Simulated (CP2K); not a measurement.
**Near-edge X-ray absorption of 2-methylpyridine by TDDFT**

Wanted: line positions and strengths at the N K edge of 2-methylpyridine.

Main program and level: CP2K 2026.2; linear-response TDDFT with core-valence separation, all-electron GAPW.

## 1. Set-up

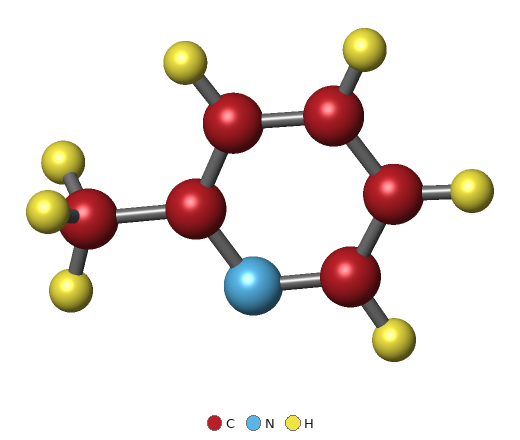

The cell as given, tilted (carbon red, nitrogen blue, hydrogen yellow).

Bond lengths: C1–C2 1.499 Å, C2–C3 1.392 Å, C3–C4 1.392 Å, C4–C5 1.389 Å, C5–C6 1.384 Å, C2–N7 1.354 Å, C6–N7 1.351 Å, C1–H8 1.094 Å, C1–H9 1.094 Å, C1–H10 1.095 Å, C3–H11 1.085 Å, C4–H12 1.086 Å, C5–H13 1.084 Å, C6–H14 1.086 Å. Angles: C1–C2–C3 120.1°, C1–C2–N7 117.3°, C3–C2–N7 122.6°, C2–C1–H8 110.2°, C2–C1–H9 110.2°, C2–C1–H10 110.9°, H8–C1–H9 109.2°, H8–C1–H10 108.1°, H9–C1–H10 108.1°, C2–C3–C4 118.8°, C2–C3–H11 120.8°, C4–C3–H11 120.4°, C3–C4–C5 119.3°, C3–C4–H12 120.3°.

## 2. Relaxing the start structure

The start structure is a rough guess, built from the bonding pattern.

Input file run.inp:

```
&GLOBAL
  PROJECT mol
  RUN_TYPE GEO_OPT
  PRINT_LEVEL LOW
  PREFERRED_DIAG_LIBRARY SCALAPACK
&END GLOBAL
&MOTION
  &GEO_OPT
    OPTIMIZER BFGS
    MAX_ITER 60
    MAX_FORCE 6.0E-4
    MAX_DR 6.0E-3
    RMS_DR 3.0E-3
  &END GEO_OPT
&END MOTION
&FORCE_EVAL
  &DFT
    BASIS_SET_FILE_NAME BASIS_MOLOPT_UZH
    POTENTIAL_FILE_NAME POTENTIAL_UZH
    CHARGE 0
    &MGRID
      CUTOFF 320
      REL_CUTOFF 40
    &END MGRID
    &SCF
      EPS_SCF 1.0E-6
      MAX_SCF 60
    &END SCF
    &XC
      &XC_FUNCTIONAL PBE
      &END XC_FUNCTIONAL
    &END XC
  &END DFT
  &SUBSYS
    &CELL
      ABC 13 13 13
      PERIODIC XYZ
    &END CELL
    &TOPOLOGY
      &CENTER_COORDINATES
      &END CENTER_COORDINATES
    &END TOPOLOGY
    &COORD
      C     2.203000   -0.256700    0.146500
      C     0.709700   -0.173000    0.045200
      C     0.078800    1.068100    0.028700
      C    -1.309300    1.114400   -0.066100
      C    -2.026200   -0.073200   -0.141500
      C    -1.320500   -1.263800   -0.118700
      N     0.025500   -1.339400   -0.027400
      H     2.668600    0.249400   -0.704900
      H     2.545800    0.210700    1.074800
      H     2.536000   -1.299600    0.146800
      H     0.655500    1.985200    0.088500
      H    -1.826000    2.069600   -0.081000
      H    -3.107500   -0.072100   -0.216100
      H    -1.833400   -2.219500   -0.174900
    &END COORD
    &KIND C
      BASIS_SET TZV2P-MOLOPT-PBE-GTH-q4
      POTENTIAL GTH-PBE-q4
    &END KIND
    &KIND N
      BASIS_SET TZV2P-MOLOPT-PBE-GTH-q5
      POTENTIAL GTH-PBE-q5
    &END KIND
    &KIND H
      BASIS_SET TZV2P-MOLOPT-PBE-GTH-q1
      POTENTIAL GTH-PBE-q1
    &END KIND
  &END SUBSYS
&END FORCE_EVAL
```

Started as:

```bash
$ OMP_NUM_THREADS=2 cp2k.psmp -i run.inp -o run.out
```

Numbers of over 12 decimals in the logs are rounded to 6 here.

The program printed:

```text
 [... set-up and first SCF ...]
    18 DIIS/Diag.  0.35E-06    1.6     0.00000053       -48.2281563418 -9.52E-13
  *** SCF run converged in    18 steps ***
  Electronic density on regular grids:        -36.0000000001       -0.0000000001
  Core density on regular grids:               35.9999999973       -0.0000000027
  Total charge density on r-space grids:       -0.0000000028
  Total charge density g-space grids:          -0.0000000028
  Overlap energy of the core charge distribution:               3.46179e-06
[...]
Total charge density on r-space grids:       -0.0000000024
  Total charge density g-space grids:          -0.0000000024
  Overlap energy of the core charge distribution:               3.02242e-06
  Self energy of the core charge distribution:               -114.681934
  Core Hamiltonian energy:                                     35.745825
  Hartree energy:                                              46.158190
  Exchange-correlation energy:                                -15.451070
  Total energy:                                               -48.228985
 ENERGY| Total FORCE_EVAL ( QS ) energy [hartree]            -48.228985
```

Wall time 5.1 min (2 threads of Intel Xeon Platinum 8488C (Sapphire Rapids), shared host); peak memory 1.2 GiB.

The optimisation converged. Bond lengths (Å): C1–C2 1.507, C2–C3 1.406, C2–N7 1.349, C3–C4 1.392, C4–C5 1.397, C5–C6 1.395, C6–N7 1.346, C–H 1.089 to 1.100.

## 3. N K edge, PBEh(45%), aug-cc-pVDZ

One atom of each bonding pattern is excited: N7 (bonded to 2 C).

Input file run.inp:

```
&GLOBAL
  PROJECT mol
  RUN_TYPE ENERGY
  PRINT_LEVEL LOW
  PREFERRED_DIAG_LIBRARY SCALAPACK
&END GLOBAL
&FORCE_EVAL
  &DFT
    BASIS_SET_FILE_NAME EMSL_BASIS_SETS
    POTENTIAL_FILE_NAME POTENTIAL
    AUTO_BASIS RI_XAS MEDIUM
    CHARGE 0
    &MGRID
      CUTOFF 300
      REL_CUTOFF 50
      NGRIDS 5
    &END MGRID
    &QS
      METHOD GAPW
    &END QS
    &POISSON
      PERIODIC NONE
      PSOLVER WAVELET
    &END POISSON
    &SCF
      SCF_GUESS ATOMIC
      EPS_SCF 1.0E-07
      MAX_SCF 60
    &END SCF
    &XC
      &XC_FUNCTIONAL
        &HYB_GGA_XC_PBEH
          _BETA 0.45
        &END HYB_GGA_XC_PBEH
      &END XC_FUNCTIONAL
      &HF
        FRACTION 0.45
        &MEMORY
          MAX_MEMORY 6000
        &END MEMORY
      &END HF
    &END XC
    &XAS_TDP
      &DONOR_STATES
        DEFINE_EXCITED BY_INDEX
        ATOM_LIST 7
        STATE_TYPES 1s
        N_SEARCH 7
        LOCALIZE
      &END DONOR_STATES
      TAMM_DANCOFF T
      N_EXCITED 30
      GRID N 150 200
      &KERNEL
        RI_REGION 3
        &XC_FUNCTIONAL
          &HYB_GGA_XC_PBEH
            _BETA 0.45
          &END HYB_GGA_XC_PBEH
        &END XC_FUNCTIONAL
        &EXACT_EXCHANGE
          FRACTION 0.45
        &END EXACT_EXCHANGE
      &END KERNEL
    &END XAS_TDP
    &LOCALIZE
    &END LOCALIZE
  &END DFT
  &SUBSYS
    &CELL
      ABC 14 14 14
      PERIODIC NONE
    &END CELL
    &TOPOLOGY
      &CENTER_COORDINATES
      &END CENTER_COORDINATES
    &END TOPOLOGY
    &COORD
      C     2.213053   -0.254719    0.156264
      C     0.712514   -0.167159    0.053177
      C     0.059954    1.077575    0.016700
      C    -1.327773    1.120560   -0.087318
      C    -2.034533   -0.083004   -0.149375
      C    -1.306834   -1.272505   -0.103319
      N     0.034542   -1.332008   -0.006217
      H     2.697779    0.258012   -0.687485
      H     2.577058    0.222479    1.077784
      H     2.523183   -1.304974    0.155994
      H     0.642279    1.997940    0.070202
      H    -1.850630    2.076837   -0.118793
      H    -3.120585   -0.102335   -0.231348
      H    -1.820007   -2.236700   -0.146267
    &END COORD
    &KIND C
      BASIS_SET aug-cc-pVDZ
      POTENTIAL ALL
    &END KIND
    &KIND N
      BASIS_SET aug-cc-pVDZ
      POTENTIAL ALL
    &END KIND
    &KIND H
      BASIS_SET aug-cc-pVDZ
      POTENTIAL ALL
    &END KIND
  &END SUBSYS
&END FORCE_EVAL
```

The program printed:

```text
[banner, memory and clock lines left out]
 [... set-up lines ...]
 [... banner ...]
 TOTAL NUMBERS AND MAXIMUM NUMBERS
  Total number of            - Atomic kinds:                                   3
                             - Atoms:                                         14
                             - Shell sets:                                    91
                             - Shells:                                        98
                             - Primitive Cartesian functions:                168
                             - Cartesian basis functions:                    238
                             - Spherical basis functions:                    224
  Maximum angular momentum of the orbital basis functions:                     2
 SCF PARAMETERS         Density guess:                                    ATOMIC
                        max_scf:                                              60
                        max_scf_history:                                       0
                        max_diis:                                              4
                        eps_scf:                                        1.00E-07
                        eps_scf_history:                                0.00E+00
                        eps_diis:                                       1.00E-01
                        eps_eigval:                                     1.00E-05
                        level_shift [a.u.]:                             0.000000
                        Mixing method:                           DIRECT_P_MIXING
                        No outer SCF
 Extrapolation method: initial_guess
 Number of electrons:                                                         50
 Number of occupied orbitals:                                                 25
 Number of molecular orbitals:                                                25
 Number of orbital functions:                                                224
 Number of independent orbital functions:                                    224
 SCF WAVEFUNCTION OPTIMIZATION
  Step     Update method      Time    Convergence         Total energy    Change
     1 P_Mix/Diag. 0.40E+00   27.0     2.30206045      -289.4864044612 -2.89E+02
     2 P_Mix/Diag. 0.40E+00    5.5     1.34182834      -288.3505700359  1.14E+00
     3 P_Mix/Diag. 0.40E+00    5.6     0.80177098      -287.8367000507  5.14E-01
     4 P_Mix/Diag. 0.40E+00    5.5     0.48129655      -287.5927043697  2.44E-01
     5 P_Mix/Diag. 0.40E+00    5.6     0.28632760      -287.4702264150  1.22E-01
     6 P_Mix/Diag. 0.40E+00    5.6     0.16873022      -287.4056051460  6.46E-02
     7 P_Mix/Diag. 0.40E+00    5.5     0.09840013      -287.3701262922  3.55E-02
     8 DIIS/Diag.  0.18E-02    5.5     0.07072268      -287.3500681239  2.01E-02
     9 DIIS/Diag.  0.17E-03    5.6     0.00021602      -287.3218396727  2.82E-02
    10 DIIS/Diag.  0.87E-04    5.5     0.00049322      -287.3218397542 -8.15E-08
    11 DIIS/Diag.  0.75E-04    5.6     0.00019853      -287.3218397713 -1.71E-08
    12 DIIS/Diag.  0.71E-05    5.7     0.00003157      -287.3218397794 -8.07E-09
    13 DIIS/Diag.  0.59E-05    5.7     0.00000425      -287.3218397795 -1.31E-10
    14 DIIS/Diag.  0.32E-05    5.5     0.00000179      -287.3218397795 -2.64E-11
    15 DIIS/Diag.  0.14E-05    5.3     0.00000156      -287.3218397795 -7.33E-12
    16 DIIS/Diag.  0.17E-06    5.5     0.00000044      -287.3218397795 -2.33E-12
    17 DIIS/Diag.  0.10E-06    5.1     0.00000012      -287.3218397795  0.00E+00
    18 DIIS/Diag.  0.41E-07    4.8     0.00000003      -287.3218397795  2.84E-13
  *** SCF run converged in    18 steps ***
  Electronic density on regular grids:        -36.9295623828       13.0704376172
  Core density on regular grids:               50.0000000000       -0.0000000000
  Hard and soft densities (Lebedev):         -285.1740870932     -272.1036490582
  Total Rho_soft + Rho1_hard - Rho1_soft      -50.0000004179
  Total charge density (r-space):              -0.0000004179
  Total Rho_soft + Rho0_soft (g-space):        -0.0000004918
  Overlap energy of the core charge distribution:               1.10234e-05
  Self energy of the core charge distribution:               -232.349374
  Core Hamiltonian energy:                                    -48.113493
  Hartree energy:                                              91.916482
  Exchange-correlation energy:                                 -9.478771
  Hartree-Fock Exchange energy:                               -18.071397
  GAPW| Exc from hard and soft atomic rho1:                   -14.179030
  GAPW| local Eh = 1 center integrals:                        -57.046268
  Total energy:                                              -287.321840
  !===========================================================================!
  !                              XAS TDP                                      !
  !    Starting TDDFPT driven X-rays absorption spectroscopy calculations     !
  !===========================================================================!
  # Create and initialize the XAS_TDP environment
 LOCALIZE| The spread relative to a set of orbitals is computed
 LOCALIZE| Orbitals to be localized: Those with index between          1 and        7
 LOCALIZE| Spread defined by the Berry phase operator
 LOCALIZE| Optimal unitary transformation generated by Jacobi algorithm
  XAS_TDP| Reference calculation: Restricted Closed-Shell Kohn-Sham
  XAS_TDP| Tamm-Dancoff Approximation (TDA): On
  XAS_TDP| Transition Dipole Representation: VELOCITY
  XAS_TDP| EPS_PGF_XAS: 1.0E-05 (= EPS_PGF_ORB)
  XAS_TDP| EPS_FILTER: 1.0E-10
  XAS_TDP| Radial Grid(s) Info: Kind,  na,  nr
                                   N, 150, 200
  XAS_TDP| RI Region's Radius:  3.00 Ang
  XAS_TDP| XC Kernel Functional(s) used for the kernel:
 [... set-up lines ...]
  XAS_TDP| Exact Exchange Kernel: Yes
  EXACT_EXCHANGE| Scale: 0.450
  EXACT_EXCHANGE| Potential : Coulomb
  EXACT_EXCHANGE| EPS_SCREENING: 1.0E-08
  XAS_TDP| Overlap matrix occupation:  1.00
  # Localizing core orbitals for better identification
    Spread Functional     sum_in -w_i ln(|z_in|^2)    sum_in w_i(1-|z_in|^2)
                          sum_in w_i(1-|z_in|^2)/n
    Initial Spread (Berry) :                 1.0295470075        1.0271625630
                                             0.1467375090
    Localization by iterative Jacobi rotation
    Localization  for spin   1 converged in      3 iterations
    Spread Functional     sum_in -w_i ln(|z_in|^2)    sum_in w_i(1-|z_in|^2)
                          sum_in w_i(1-|z_in|^2)/n
    Total Spread (Berry) :                   0.6615545629        0.6609610523
                                             0.0944230075
  # Diagonalize localized MOs wrt the KS matrix in the subspace of each excited
    atom for better donor state identification.
  # Assign the relevant subset of the    7  lowest energy MOs to excited atoms
                    Associated    Associated        Distance to   MO spread (Ang^2)
  Spin  MO index    atom index     atom kind    MO center (Ang)   -w_i ln(|z_ij|^2)
     1         1             7             N          1.764E-04           1.985E-02
  # Integrating the xc kernel on the atomic grids ...
      Excited atom, natoms in RI_REGION:
                 7                    9
  # Computing the RI 3-center Coulomb integrals ...
  # Computing the RI 3-center Exchange integrals for batch    1(/   1) of 1 atoms of kind: N
  # Start of calculations for donor state of type 1s for atom   7 of kind N
    The following localized MO(s) have been associated with the donor state(s)
    based on the overlap with the components of a minimal STO basis:
                                             Spin   MO index     overlap(sum)
                                                1          1          0.99107
    The next best overlap for spin 1 is 0.00000 for MO with index    1
    Mulliken population analysis retricted to the associated MO(s) yields:
                                                  Spin  MO index     charge
                                                     1         1      0.991
    Calculations done:
    First singlet XAS excitation energy (eV):                394.872485
  !===========================================================================!
  !     End of TDDFPT driven X-rays absorption spectroscopy calculations      !
  !===========================================================================!
 ENERGY| Total FORCE_EVAL ( QS ) energy [hartree]           -287.321840
```

The job ended after 2.2 min (2 threads; peak memory 2.8 GiB).

224 basis functions. The leading line of an atom is its first one with 35 % of the strongest within 2.5 eV of its lowest line over the strength cut. The first lines with a strength over 0.0015, states within 0.01 eV together:

| atom | energy (eV) | states | strength, one atom |
| --- | --- | --- | --- |
| N7 (bonded to 2 C) | 394.87 | 1 | 0.0505 |
|  | 399.63 | 1 | 0.0023 |
|  | 400.74 | 1 | 0.0029 |
|  | 401.29 | 1 | 0.0015 |
|  | 401.30 | 1 | 0.0017 |
|  | 401.68 | 2 | 0.0043 |
|  | 401.84 | 1 | 0.0033 |

On this uncorrected scale the thresholds (GW2X ionisation energy less its shift, from the run below) lie at N7 400.4 eV; lines above them are discretised continuum.

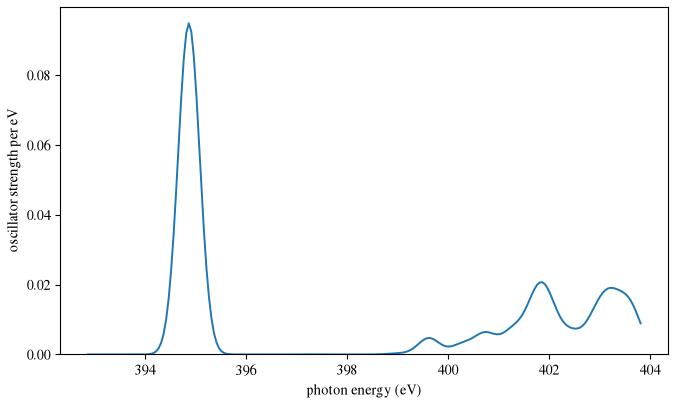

The N K spectrum of all atoms, Gaussian full width 0.5 eV.

## 4. GW2X correction, N K edge

Changed: GW2X switched on. The orbitals of the earlier run with this functional and basis are copied in, so most of the SCF is skipped.

Edit run.inp of step 3 so:

```diff
@@ -25,3 +25,3 @@
     &SCF
-      SCF_GUESS ATOMIC
+      SCF_GUESS RESTART
       EPS_SCF 1.0E-07
@@ -64,2 +64,4 @@
       &END KERNEL
+      &GW2X
+      &END GW2X
     &END XAS_TDP
```

The program printed:

```text
 [... SCF ...]
 Total energy:                                              -287.321840
 [...]
  # Start of calculations for donor state of type 1s for atom   7 of kind N
    The following localized MO(s) have been associated with the donor state(s)
    based on the overlap with the components of a minimal STO basis:
                                             Spin   MO index     overlap(sum)
                                                1          1          0.99107
    The next best overlap for spin 1 is 0.00000 for MO with index    1
    Mulliken population analysis retricted to the associated MO(s) yields:
                                                  Spin  MO index     charge
                                                     1         1      0.991
    - GW2X correction for donor MO with spin  1 and MO index    1:
                             iteration                convergence (eV)
                                     1                       13.878103
                                     2                        4.085487
                                     3                        0.116202
                                     4                        0.000076
      Final GW2X shift for this donor MO (eV):   4.707824
    Calculations done:
    First singlet XAS excitation energy (eV):                399.580309
    Ionization potentials for XPS (GW2X):                    405.116221
  !===========================================================================!
  !     End of TDDFPT driven X-rays absorption spectroscopy calculations      !
  !===========================================================================!
 ENERGY| Total FORCE_EVAL ( QS ) energy [hartree]           -285.751301
```

Elapsed: 43 s, on 2 threads; peak memory 2.9 GiB; 75 s of CPU time.

The closing ENERGY line (-285.751 Ha) differs from the SCF total energy (-287.322 Ha); it is printed after the GW2X step and isn't used here.

Against PBEh(45%) in aug-cc-pVDZ, the leading line moves by +4.71 eV, to 399.58 eV.

| atom | GW2X shift (eV) | core ionisation energy (eV) | leading line (eV) | term value (eV) |
| --- | --- | --- | --- | --- |
| N7 | 4.71 | 405.12 | 399.58 | 5.54 |

## 5. Another functional, N K edge

Changed: functional from PBEh(45%) to PBEh(60%).

Edit run.inp of step 3 so:

```diff
@@ -32,3 +32,3 @@
         &HYB_GGA_XC_PBEH
-          _BETA 0.45
+          _BETA 0.60
         &END HYB_GGA_XC_PBEH
@@ -36,3 +36,3 @@
       &HF
-        FRACTION 0.45
+        FRACTION 0.6
         &MEMORY
@@ -57,3 +57,3 @@
           &HYB_GGA_XC_PBEH
-            _BETA 0.45
+            _BETA 0.60
           &END HYB_GGA_XC_PBEH
@@ -61,3 +61,3 @@
         &EXACT_EXCHANGE
-          FRACTION 0.45
+          FRACTION 0.6
         &END EXACT_EXCHANGE
```

The program printed:

```text
 [... SCF ...]
 Total energy:                                              -287.345689
 [...]
  # Start of calculations for donor state of type 1s for atom   7 of kind N
    The following localized MO(s) have been associated with the donor state(s)
    based on the overlap with the components of a minimal STO basis:
                                             Spin   MO index     overlap(sum)
                                                1          1          0.99253
    The next best overlap for spin 1 is 0.00000 for MO with index    1
    Mulliken population analysis retricted to the associated MO(s) yields:
                                                  Spin  MO index     charge
                                                     1         1      0.992
    Calculations done:
    First singlet XAS excitation energy (eV):                399.676333
  !===========================================================================!
  !     End of TDDFPT driven X-rays absorption spectroscopy calculations      !
  !===========================================================================!
 ENERGY| Total FORCE_EVAL ( QS ) energy [hartree]           -287.345689
```

Wall time 2.2 min (2 threads); peak memory 2.8 GiB; 3.9 min of CPU time.

Against PBEh(45%) in aug-cc-pVDZ, the leading line moves by +4.81 eV, to 399.68 eV; the strength of N7's goes from 0.0505 to 0.0586. The next line of N7 over the strength cut lies 6.14 eV higher, against 4.76.

[end of part 1 of 2]

[Banner, clock and machine lines of the logs are left out without a mark of their own.]

[Logs are printed without paths, hosts, clocks, repeated set-up lines and the standing remarks that a program may print on its own settings, such as how far it seeks lower states.]

[Hosts, paths, dates, database ids (printed as entryN), source tags and the programs' standing remarks are cut or masked in the printed files.]
